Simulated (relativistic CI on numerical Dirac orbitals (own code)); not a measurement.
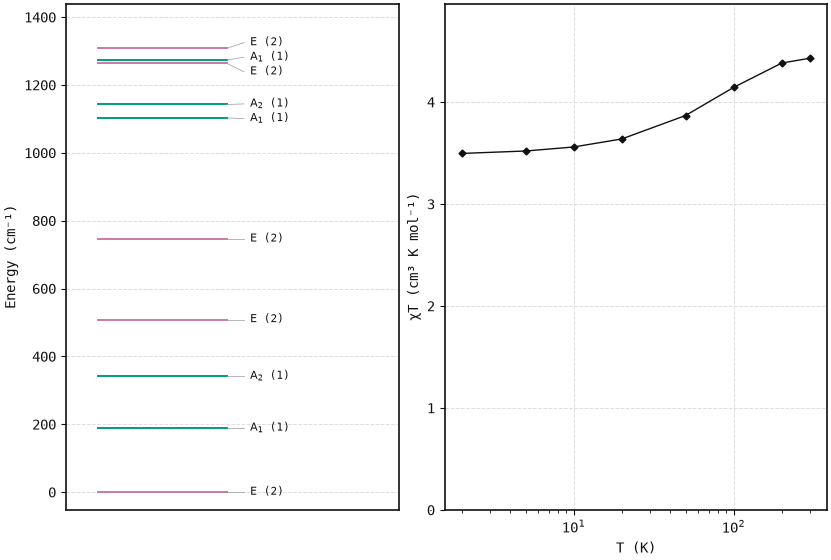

Ni⁴⁺ (3d⁶) in a field of D3d symmetry with 10Dq = 10,200, Dσ = −720, Dτ = 280 cm⁻¹. Labels give the double-group representation and, in brackets, the degeneracy; the lowest 10 of 141 levels are drawn. Method of calculation: relativistic CI on Dirac orbitals, KLI exchange-only orbitals, Breit term, model QED, valence Slater integrals scaled by 0.8 (in-house radial CI code). One open-shell configuration in a parametric field without covalency; powder susceptibility by Van Vleck's formula.

### What does the figure show?

The free ion's lowest level is ⁵D₄. The ground level is E, a doublet, with total spin S = 2.00 (from expectation values). The next level lies at 189 cm⁻¹ (A₁). The field lowers the ground state by 4,650 cm⁻¹ against the free ion. χT is 3.50 cm³ K mol⁻¹ at 2 K, 3.87 at 50 K and 4.43 at 300 K, an effective moment of 5.95 μB at room temperature.
